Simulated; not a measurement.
The americium ion Am⁸⁵⁺; electrons: [Ne]. Level of theory: scalar-relativistic Kohn-Sham, SCAN, spin-polarised, spherical densities, finite nucleus. Computed with the in-house radial solver.

Wanted: the radial probability densities P² of 1s, 2p and 2s, each times its occupation.

1s: outer maximum at 0.00766 bohr, ⟨r⟩ = 0.0130 bohr, 0 nodes, eigenvalue −134.6 keV; 2p: outer maximum at 0.0392 bohr, ⟨r⟩ = 0.0504 bohr, 0 nodes, eigenvalue −28.12 keV; 2s: outer maximum at 0.0456 bohr, ⟨r⟩ = 0.0539 bohr, 1 node, eigenvalue −32.34 keV.

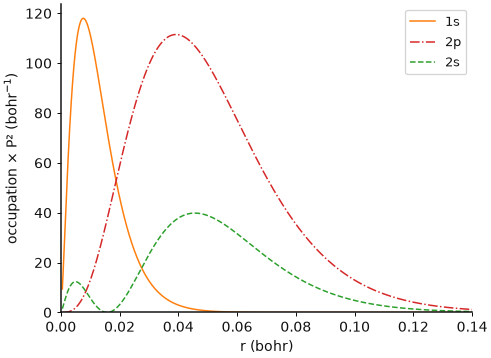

Timing: the run behind this needed 0.16 s of wall time on one thread (processor not recorded).
